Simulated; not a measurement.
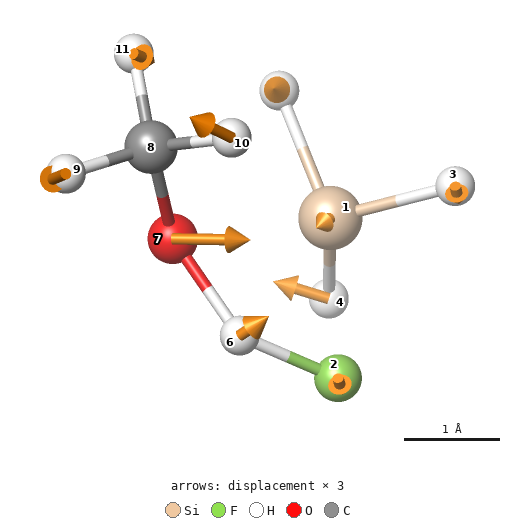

A saddle-point search of CH₇FOSi (coarse preliminary run). The starting structure is drawn; orange arrows show the displacements, 3 times their true length. The two geometries are superimposed by the best rigid fit.

The picture is a ball-and-stick view, seen from a free direction.

The reaction that was planned forms Si1–O7, F2–H6 and breaks Si1–F2, H6–O7 (atoms numbered from 1 in input order).

All numbers below come from RKS PBE0-D4/def2-SVP.

What happened in the run?

Answer. The search converged after 19 steps with a largest force component of 0.0066 eV/Å and a curvature of −5.51 eV/Å² along the mode that it followed. The O atom moves most after the best rigid fit: 0.29 Å. Largest moves by element: O 0.29 Å, H 0.22 Å, F 0.10 Å, Si 0.09 Å, C 0.02 Å. Near-neighbour distances that change, for instance: O–Si 2.065 → 1.837 Å, H–O 1.271 → 1.114 Å, H–Si 2.165 → 2.041 Å, F–Si 2.004 → 1.951 Å. Bond angles that change, for instance: H–O–C 118.7° → 128.2°, H–Si–H 105.5° → 102.6°, H–Si–H 103.5° → 101.4°. The run took roughly 4 core-minutes on a shared host.
